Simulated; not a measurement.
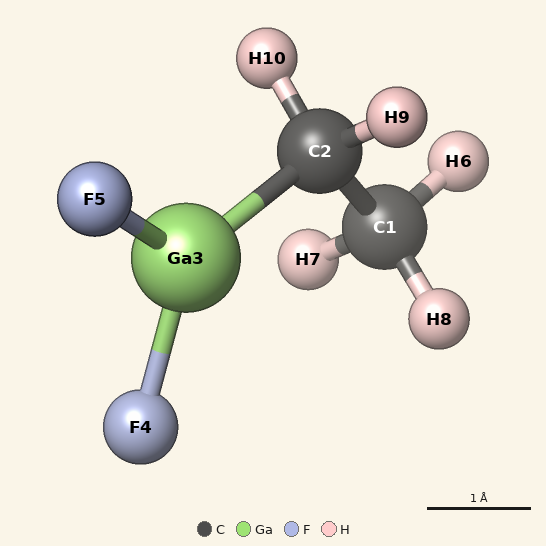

Orthographic view. Atoms fade into the background with distance from the viewer. The geometry was computed by an optimisation with PBE0-D4/def2-TZVP.

Write a Z-matrix (Å, degrees) in the order of the atom numbers, with these reference atoms: 2 to 1; 3 to 2, 1; 4 to 3, 2, 1; 5 to 3, 4, 2; 6 to 1, 2, 3; 7 to 1, 6, 2; 8 to 1, 7, 6; 9 to 2, 1, 8; 10 to 2, 9, 1.

```
C  
C    1   1.524
Ga   2   1.948   1   114.5
F    3   1.750   2   124.3   1    -0.1
F    3   1.749   4   110.6   2   180.0
H    1   1.093   2   110.6   3   180.0
H    1   1.092   6   107.6   2   122.5
H    1   1.092   7   107.1   6  -115.4
H    2   1.094   1   111.6   8    60.8
H    2   1.094   9   105.8   1  -121.6
```

Time and hardware: the PBE0-D4/def2-TZVP relaxation behind this (10 atoms in its input) took 52 s (wall time) on 4 threads of Arm Neoverse V1. The host was shared with other jobs. The program was a development build.
